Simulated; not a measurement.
Consider C.

C, 64 atoms, a = 9.84 Å, b = 9.84 Å, c = 19.35 Å, α = 90.00°, β = 90.00°, γ = 60.00°.

These are results of DFT PBE, scalar-relativistic, plane waves, PAW, not measurements.

Q: What will maps of the valence pseudo-density and electron localisation function show?

A: C–C (1.42 Å): ρ is about 2 e/Å³ halfway; the ELF peaks at about 0.95 between the atoms (a covalent bond).

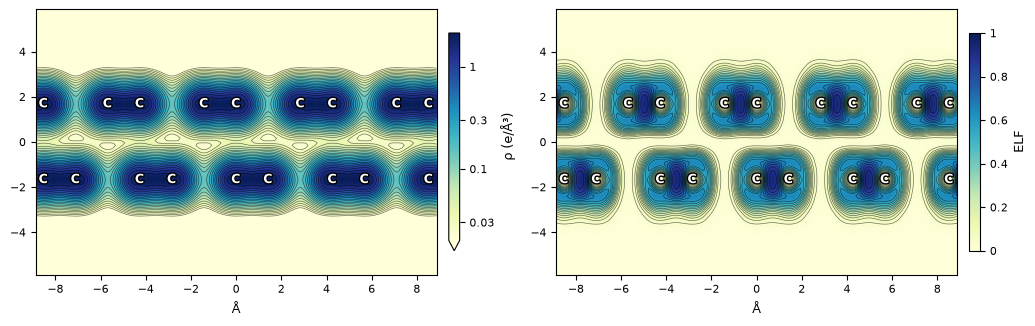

Computed valence pseudo-density and electron localisation function on the (11̄0) plane of the calculation cell, a cut from vacuum to vacuum, in this order. 

Core electrons are frozen (PAW), and the valence fields are smoothed inside the atomic spheres.

Time and hardware: the PBE single point behind this (64 atoms in its input) took 9.6 min of wall time on 8 threads of Arm Neoverse V1, with a peak memory of 11 GiB. The host was shared with other jobs. The program was a development build.
